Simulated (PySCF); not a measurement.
**C8H20O2Si: a changed input and its effect**

System: C8H20O2Si (SiMe2(OiPr)2), SMILES CC(C)O[Si](C)(C)OC(C)C.
Method of run 1: GIAO PBE0/pcSseg-1 NMR shielding, non-relativistic, gas phase (PySCF 2.14.0).

The geometry comes from this level: PBE0-D3(BJ)/def2-SVP. Text and figures count atoms from 1; the logs count them from 0 in places.

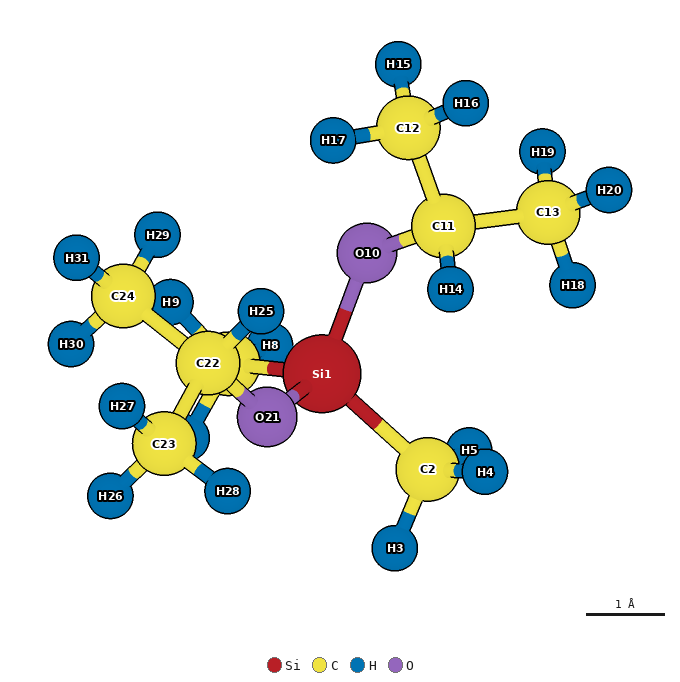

The structure as given in the input (ball-and-stick view, seen at a tilt; atoms are numbered from 1 in the order of the input).

**The input, run 1**
```
{"job": {"kind": "nmr", "xc": "PBE0", "basis": "pcSseg-1"}, "charge": 0, "multiplicity": 1}
Si     1.083266    -0.502833     0.382592
C      1.557638    -0.682879     2.176791
H      1.723430    -1.744772     2.416934
H      0.759244    -0.315274     2.839518
H      2.482130    -0.130259     2.404105
C      2.456688    -1.036778    -0.756582
H      2.657226    -2.113310    -0.643703
H      3.382009    -0.488536    -0.520367
H      2.207106    -0.840755    -1.809282
O      0.746954     1.078638    -0.039307
C     -0.212216     1.888338     0.615781
C     -1.029573     2.609826    -0.439755
C      0.491163     2.849761     1.558408
H     -0.897392     1.249499     1.210043
H     -0.368494     3.228482    -1.066106
H     -1.787545     3.261382     0.020785
H     -1.542084     1.889537    -1.094196
H      1.058491     2.301645     2.324958
H      1.198298     3.476544     0.993328
H     -0.229923     3.507043     2.067941
O     -0.293268    -1.430383     0.225656
C     -1.329779    -1.363213    -0.729631
C     -2.220202    -2.572857    -0.521003
C     -0.800264    -1.273627    -2.152063
H     -1.929893    -0.452583    -0.531098
H     -1.656169    -3.496883    -0.722890
H     -3.094527    -2.541880    -1.188430
H     -2.572478    -2.609801     0.519824
H     -0.217553    -0.351200    -2.296659
H     -0.154235    -2.137181    -2.376523
H     -1.629477    -1.266401    -2.875608
```

The first line tells a small driver script what to run in PySCF; the rest is the geometry in Å.

Command:
```bash
OMP_NUM_THREADS=2 python <driver script> task.json out
```

Hardware: 2 CPU threads, shared host.

**Output, shortened to warnings, some set-up lines, iterations and results (run 1)**
```
coarse grid: 24888 points
[...]
cycle   1  E = -755.9175786479  dE =  9.247e-01  |g| = 1.016e+00  |ddm| = 4.682e+00
cycle   2  E = -755.7337614157  dE =  1.838e-01  |g| = 1.429e+00  |ddm| = 2.214e+00
cycle   3  E = -756.1199731796  dE = -3.862e-01  |g| = 1.704e-01  |ddm| = 1.522e+00
cycle   4  E = -756.1256629231  dE = -5.690e-03  |g| = 3.873e-02  |ddm| = 1.521e-01
cycle   5  E = -756.1260137488  dE = -3.508e-04  |g| = 4.812e-03  |ddm| = 3.286e-02
cycle   6  E = -756.1260181648  dE = -4.416e-06  |g| = 1.239e-03  |ddm| = 5.810e-03
cycle   7  E = -756.2129221047  dE = -6.394e-05  |g| = 1.543e-02  |ddm| = 3.971e-02
cycle   8  E = -756.2128804034  dE =  4.170e-05  |g| = 2.153e-02  |ddm| = 2.520e-02
cycle   9  E = -756.2129720295  dE = -9.163e-05  |g| = 2.087e-03  |ddm| = 1.541e-02
cycle  10  E = -756.2129729170  dE = -8.875e-07  |g| = 2.239e-04  |ddm| = 2.040e-03
cycle  11  E = -756.2129729256  dE = -8.664e-09  |g| = 9.717e-05  |ddm| = 2.887e-04
cycle  12  E = -756.2129729273  dE = -1.645e-09  |g| = 4.050e-05  |ddm| = 1.132e-04
cycle  13  E = -756.2129729276  dE = -2.801e-10  |g| = 9.808e-06  |ddm| = 3.656e-05
converged SCF energy = -756.2129729276

GIAO shielding tensors (ppm)
atom      isotropic    diamagn.    paramagn.     s11        s22        s33       span
  0 Si     351.616     886.054    -534.438    327.757    342.319    384.772     57.015
  1 C      185.857     259.346     -73.489    177.649    186.881    193.040     15.390
  2 H       31.162      31.646      -0.484     26.750     28.836     37.899     11.149
  3 H       31.023      34.633      -3.611     26.963     29.587     36.517      9.554
  4 H       31.521      31.764      -0.242     27.725     28.674     38.165     10.440
  5 C      182.893     259.422     -76.529    177.423    179.518    191.739     14.315
  6 H       31.282      31.760      -0.478     27.533     28.570     37.743     10.209
  7 H       31.227      31.749      -0.522     26.863     28.805     38.013     11.149
  8 H       31.055      34.643      -3.588     26.706     30.128     36.330      9.624
  9 O      236.606     406.033    -169.426    204.735    249.391    255.692     50.957
 10 C      119.485     243.101    -123.616     89.166    112.348    156.941     67.775
 11 C      157.502     249.102     -91.600    138.839    149.634    184.034     45.195
 12 C      157.445     247.796     -90.351    138.752    149.278    184.304     45.551
 13 H       27.340      35.920      -8.580     24.157     28.173     29.689      5.532
 14 H       30.004      31.191      -1.187     27.447     27.786     34.779      7.331
 15 H       30.321      30.318       0.003     26.063     27.741     37.159     11.096
 16 H       29.775      33.404      -3.630     24.626     30.024     34.674     10.048
 17 H       29.976      31.487      -1.510     24.695     30.613     34.621      9.926
 18 H       30.143      30.060       0.084     27.471     27.922     35.037      7.565
 19 H       30.360      29.005       1.355     25.977     27.710     37.392     11.415
 20 O      241.598     404.904    -163.306    216.776    246.371    261.647     44.871
 21 C      116.918     241.627    -124.708     91.126    102.911    156.718     65.592
 22 C      156.886     247.626     -90.740    137.360    148.646    184.653     47.293
 23 C      157.528     253.308     -95.781    142.176    150.317    180.090     37.914
 24 H       27.185      35.342      -8.157     22.731     28.618     30.205      7.474
 25 H       30.115      29.805       0.310     26.975     28.505     34.863      7.888
 26 H       30.420      28.772       1.648     26.260     27.788     37.211     10.951
 27 H       29.724      30.398      -0.673     25.472     28.097     35.605     10.133
 28 H       29.428      35.626      -6.198     25.558     29.940     32.788      7.230
[...]
```

The input of run 2 differs as follows (lines with − go, lines with + come):
```diff
-"xc": "PBE0"
+"xc": "wB97X-D"
+"pop": false
```

What does this change do to the results?

The total energies belong to different methods, so their difference says nothing on which is more stable or more accurate. The HOMO goes from −7.59 to −9.48 eV. The LUMO goes from 1.12 to 2.90 eV. The dipole moment goes from 0.70 to 0.74 D. Of all shieldings, the largest change is that of O21, by +5.3 ppm. The functional changes from PBE0 to wB97X-D. The number of SCF iterations is the same.

**Output, shortened to warnings, some set-up lines, iterations and results (run 2)**
```
coarse grid: 24888 points
[...]
cycle   1  E = -756.4601596008  dE =  1.284e+00  |g| = 9.794e-01  |ddm| = 4.613e+00
cycle   2  E = -756.4274798856  dE =  3.268e-02  |g| = 1.126e+00  |ddm| = 1.561e+00
cycle   3  E = -756.6408337133  dE = -2.134e-01  |g| = 8.929e-02  |ddm| = 8.781e-01
cycle   4  E = -756.6423735710  dE = -1.540e-03  |g| = 3.556e-02  |ddm| = 8.835e-02
cycle   5  E = -756.6426819284  dE = -3.084e-04  |g| = 3.717e-03  |ddm| = 3.330e-02
cycle   6  E = -756.6426859383  dE = -4.010e-06  |g| = 1.103e-03  |ddm| = 6.372e-03
cycle   7  E = -756.7361051453  dE = -4.104e-04  |g| = 6.973e-03  |ddm| = 5.588e-02
cycle   8  E = -756.7361132467  dE = -8.101e-06  |g| = 5.290e-03  |ddm| = 1.122e-02
cycle   9  E = -756.7361189658  dE = -5.719e-06  |g| = 1.064e-03  |ddm| = 3.821e-03
cycle  10  E = -756.7361191564  dE = -1.906e-07  |g| = 6.302e-04  |ddm| = 1.311e-03
cycle  11  E = -756.7361192274  dE = -7.101e-08  |g| = 6.986e-05  |ddm| = 5.720e-04
cycle  12  E = -756.7361192290  dE = -1.587e-09  |g| = 2.237e-05  |ddm| = 1.332e-04
cycle  13  E = -756.7361192291  dE = -1.562e-10  |g| = 8.727e-06  |ddm| = 4.352e-05
converged SCF energy = -756.7361192291

GIAO shielding tensors (ppm)
atom      isotropic    diamagn.    paramagn.     s11        s22        s33       span
  0 Si     352.193     886.174    -533.982    328.325    342.599    385.655     57.330
  1 C      185.735     259.639     -73.904    177.862    186.687    192.658     14.796
  2 H       31.264      31.774      -0.510     26.865     28.942     37.985     11.120
  3 H       31.143      34.935      -3.792     27.110     29.723     36.595      9.484
  4 H       31.628      31.892      -0.265     27.840     28.784     38.259     10.418
  5 C      182.962     259.666     -76.703    177.756    179.810    191.321     13.564
  6 H       31.400      31.876      -0.476     27.640     28.686     37.875     10.234
  7 H       31.346      31.870      -0.524     26.995     28.936     38.106     11.111
  8 H       31.169      34.927      -3.758     26.826     30.264     36.416      9.590
  9 O      241.372     406.959    -165.587    209.018    254.795    260.302     51.284
 10 C      120.237     243.053    -122.816     90.002    112.608    158.099     68.097
 11 C      157.276     248.819     -91.543    138.406    149.976    183.446     45.040
 12 C      157.231     247.488     -90.256    138.306    149.602    183.786     45.480
 13 H       27.547      36.304      -8.756     24.365     28.377     29.900      5.535
 14 H       30.078      31.249      -1.172     27.489     27.872     34.872      7.384
 15 H       30.447      30.321       0.126     26.206     27.862     37.272     11.066
 16 H       29.888      33.662      -3.774     24.751     30.163     34.750      9.999
 17 H       30.079      31.645      -1.566     24.800     30.734     34.704      9.903
 18 H       30.215      30.089       0.126     27.504     28.010     35.133      7.629
 19 H       30.487      28.984       1.504     26.128     27.836     37.498     11.370
 20 O      246.909     405.758    -158.850    221.930    250.499    268.297     46.367
 21 C      117.819     241.538    -123.719     91.977    103.827    157.651     65.673
 22 C      156.735     247.256     -90.521    137.129    148.923    184.153     47.024
 23 C      157.466     253.196     -95.730    141.934    150.691    179.772     37.838
 24 H       27.397      35.741      -8.345     22.956     28.822     30.412      7.455
 25 H       30.192      29.818       0.374     27.007     28.599     34.970      7.963
 26 H       30.537      28.750       1.787     26.385     27.908     37.320     10.935
 27 H       29.823      30.464      -0.641     25.554     28.220     35.693     10.139
 28 H       29.553      35.924      -6.371     25.688     30.080     32.892      7.204
[...]
```

**The two runs side by side**

```tsv
quantity	run 1	run 2
outcome	converged	converged
total energy (hartree)	−756.212973	−756.736119
HOMO (eV)	−7.59	−9.48
LUMO (eV)	1.12	2.90
dipole moment (D)	0.70	0.74
shielding of Si1 (ppm)	351.6	352.2
shielding of O10 (ppm)	236.6	241.4
shielding of C11 (ppm)	119.5	120.2
shielding of C12 (ppm)	157.5	157.3
shielding of C13 (ppm)	157.4	157.2
shielding of O21 (ppm)	241.6	246.9
shielding of C22 (ppm)	116.9	117.8
SCF iterations	13	13
basis functions	294	294
wall time (shared host)	62 s	59 s
```

Hardware used for the timed runs behind this: 2 threads of AMD EPYC 7R43. The machines were shared with other jobs.
